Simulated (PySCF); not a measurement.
# Two runs on C4H5ClOSi

System: C4H5ClOSi, SMILES C=C([SiH3])C(Cl)=C=O.
Method of run 1: GIAO PBE0/6-31G* NMR shielding, non-relativistic, gas phase (PySCF 2.14.0).

The geometry comes from this level: PBE0-D3(BJ)/def2-SVP. Text and figures count atoms from 1; the logs count them from 0 in places.

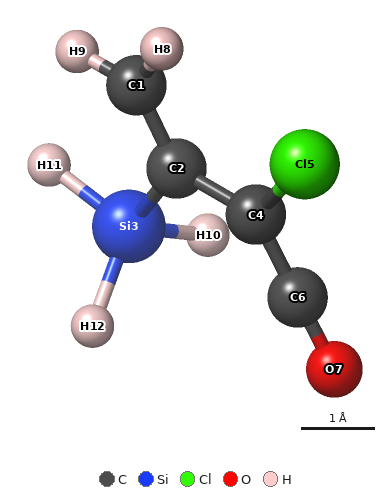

Fig. 1: The structure as given in the input (ball-and-stick view, seen at a tilt; atoms are numbered from 1 in the order of the input).

Input file, run 1:
```
{"job": {"kind": "nmr", "xc": "PBE0", "basis": "6-31G*", "pop": true}, "charge": 0, "multiplicity": 1}
C      0.496933    -1.828711     0.058964
C      0.748694    -0.506122     0.084068
Si    -0.674923     0.700181    -0.196540
C      2.086931     0.016044     0.328140
Cl     3.448463    -1.039366     0.618359
C      2.403365     1.310383     0.346323
O      2.684926     2.434181     0.366321
H      1.288443    -2.567588     0.220629
H     -0.511664    -2.205333    -0.122511
H     -0.834301     1.598173     0.988112
H     -1.919144    -0.089775    -0.415328
H     -0.397138     1.563998    -1.385002
```

The first line tells a small driver script what to run in PySCF; the rest is the geometry in Å.

Command:
```bash
OMP_NUM_THREADS=1 python <driver script> task.json out
```

Hardware: 1 CPU thread, shared host.

Output (run 1):
```
coarse grid: 11784 points
cycle   1  E = -979.6571653957  dE =  9.820e-01  |g| = 6.914e-01  |ddm| = 3.670e+00
cycle   2  E = -979.2954379241  dE =  3.617e-01  |g| = 1.533e+00  |ddm| = 1.663e+00
cycle   3  E = -979.7526062595  dE = -4.572e-01  |g| = 1.819e-01  |ddm| = 1.173e+00
cycle   4  E = -979.7601054213  dE = -7.499e-03  |g| = 8.431e-02  |ddm| = 2.805e-01
cycle   5  E = -979.7619597057  dE = -1.854e-03  |g| = 1.721e-02  |ddm| = 1.048e-01
cycle   6  E = -979.7620280985  dE = -6.839e-05  |g| = 6.851e-03  |ddm| = 2.274e-02
cycle   7  E = -979.7620390743  dE = -1.098e-05  |g| = 2.074e-03  |ddm| = 7.330e-03
cycle   8  E = -979.7620401215  dE = -1.047e-06  |g| = 6.878e-04  |ddm| = 2.619e-03
final grid: 106576 points
cycle   9  E = -979.6933010424  dE = -1.544e-06  |g| = 1.053e-02  |ddm| = 2.172e-02
cycle  10  E = -979.6932140934  dE =  8.695e-05  |g| = 2.309e-02  |ddm| = 2.542e-02
cycle  11  E = -979.6933243864  dE = -1.103e-04  |g| = 1.644e-03  |ddm| = 1.820e-02
cycle  12  E = -979.6933250357  dE = -6.493e-07  |g| = 2.840e-04  |ddm| = 1.610e-03
cycle  13  E = -979.6933250561  dE = -2.040e-08  |g| = 1.221e-04  |ddm| = 4.827e-04
cycle  14  E = -979.6933250600  dE = -3.885e-09  |g| = 3.753e-05  |ddm| = 1.659e-04
cycle  15  E = -979.6933250604  dE = -3.688e-10  |g| = 8.079e-06  |ddm| = 4.259e-05
converged SCF energy = -979.6933250604

GIAO shielding tensors (ppm)
atom      isotropic    diamagn.    paramagn.     s11        s22        s33       span
  0 C       73.157     257.177    -184.020    -19.033     67.739    170.764    189.796
  1 C       76.075     254.966    -178.891    -22.975     64.462    186.737    209.712
  2 Si     449.480     885.394    -435.914    397.535    459.329    491.576     94.041
  3 C      129.195     258.498    -129.303    104.880    137.089    145.615     40.735
  4 Cl     915.598    1142.013    -226.415    812.028    956.458    978.308    166.280
  5 C       -6.366     262.071    -268.437    -50.621     -9.342     40.864     91.485
  6 O      -76.917     401.232    -478.148   -232.171   -162.365    163.787    395.958
  7 H       26.298      28.972      -2.674     23.506     23.579     31.809      8.303
  8 H       26.618      31.877      -5.259     24.492     24.614     30.748      6.256
  9 H       27.529      31.566      -4.038     24.226     26.212     32.148      7.922
 10 H       27.484      31.341      -3.857     24.057     26.518     31.878      7.821
 11 H       27.534      31.471      -3.937     24.225     26.227     32.148      7.923
```

The input of run 2 differs as follows (lines with − go, lines with + come):
```diff
-"basis": "6-31G*"
+"basis": "cc-pVDZ"
```

How does run 2 compare with run 1?

The total energy of run 2 is 39.6 kcal/mol lower, which measures the change of settings and not a stability. The HOMO goes from −6.36 to −6.41 eV. The dipole moment goes from 1.11 to 0.94 D. Of all shieldings, the largest change is that of Si3, by +27.4 ppm. The number of SCF iterations is the same. The basis functions go from 116 to 131.

Output (run 2):
```
coarse grid: 11784 points
cycle   1  E = -979.6318562965  dE =  1.012e+00  |g| = 6.914e-01  |ddm| = 6.677e+00
cycle   2  E = -979.2542215823  dE =  3.776e-01  |g| = 1.557e+00  |ddm| = 2.668e+00
cycle   3  E = -979.7272063417  dE = -4.730e-01  |g| = 1.789e-01  |ddm| = 1.802e+00
cycle   4  E = -979.7343808404  dE = -7.174e-03  |g| = 8.451e-02  |ddm| = 4.053e-01
cycle   5  E = -979.7362564770  dE = -1.876e-03  |g| = 1.686e-02  |ddm| = 1.470e-01
cycle   6  E = -979.7363218168  dE = -6.534e-05  |g| = 6.921e-03  |ddm| = 3.485e-02
cycle   7  E = -979.7363330867  dE = -1.127e-05  |g| = 2.063e-03  |ddm| = 1.169e-02
cycle   8  E = -979.7363341267  dE = -1.040e-06  |g| = 6.882e-04  |ddm| = 4.008e-03
final grid: 106576 points
cycle   9  E = -979.7563763180  dE = -6.484e-07  |g| = 1.040e-02  |ddm| = 4.888e-02
cycle  10  E = -979.7562906926  dE =  8.563e-05  |g| = 2.290e-02  |ddm| = 4.013e-02
cycle  11  E = -979.7563989977  dE = -1.083e-04  |g| = 1.668e-03  |ddm| = 2.736e-02
cycle  12  E = -979.7563996641  dE = -6.664e-07  |g| = 2.780e-04  |ddm| = 2.901e-03
cycle  13  E = -979.7563996839  dE = -1.981e-08  |g| = 1.185e-04  |ddm| = 6.773e-04
cycle  14  E = -979.7563996876  dE = -3.683e-09  |g| = 3.788e-05  |ddm| = 2.237e-04
cycle  15  E = -979.7563996879  dE = -3.711e-10  |g| = 8.388e-06  |ddm| = 6.961e-05
converged SCF energy = -979.7563996879

GIAO shielding tensors (ppm)
atom      isotropic    diamagn.    paramagn.     s11        s22        s33       span
  0 C       73.064     254.424    -181.360    -22.581     67.679    174.092    196.673
  1 C       71.802     250.178    -178.376    -30.701     57.893    188.216    218.917
  2 Si     476.871     885.932    -409.061    425.849    487.568    517.196     91.348
  3 C      126.924     252.593    -125.669    101.991    134.812    143.967     41.976
  4 Cl     921.383    1143.629    -222.246    833.644    952.083    978.423    144.779
  5 C       -9.476     262.706    -272.183    -56.655    -13.018     41.244     97.899
  6 O      -81.217     400.886    -482.103   -236.045   -168.726    161.119    397.164
  7 H       25.469      29.221      -3.752     22.243     22.920     31.243      8.999
  8 H       25.927      32.222      -6.295     23.673     23.993     30.115      6.442
  9 H       27.114      31.413      -4.299     23.702     25.722     31.917      8.215
 10 H       27.139      31.260      -4.121     23.637     25.881     31.899      8.262
 11 H       27.114      31.316      -4.201     23.696     25.732     31.915      8.218
```

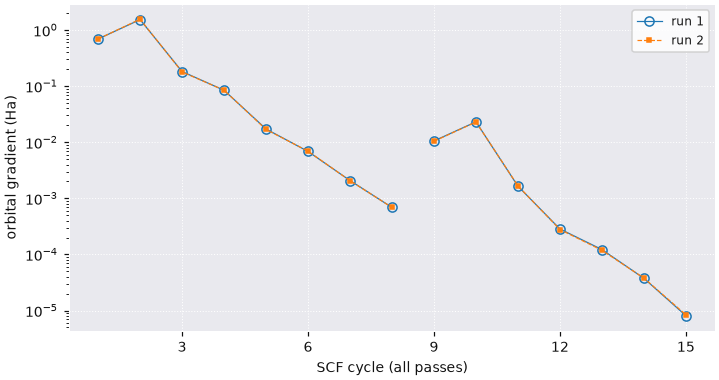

Fig. 2: Convergence of the two runs: orbital gradient against the SCF cycle. A break in a curve parts two SCF passes (coarse and final grid). Run 1 takes 15 cycles in all, and run 2 takes 15.

The two runs side by side:

```tsv
quantity	run 1	run 2
outcome	converged	converged
total energy (hartree)	−979.693325	−979.756400
HOMO (eV)	−6.36	−6.41
LUMO (eV)	−2.03	−2.06
dipole moment (D)	1.11	0.94
shielding of C2 (ppm)	76.1	71.8
shielding of Si3 (ppm)	449.5	476.9
shielding of C4 (ppm)	129.2	126.9
shielding of Cl5 (ppm)	915.6	921.4
shielding of C6 (ppm)	−6.4	−9.5
shielding of O7 (ppm)	−76.9	−81.2
shielding of H8 (ppm)	26.3	25.5
SCF iterations	15	15
basis functions	116	131
wall time (shared host)	13 s	16 s
```

Hardware for the timed runs behind this: one thread of Arm Neoverse V2. The machines were shared with other jobs.
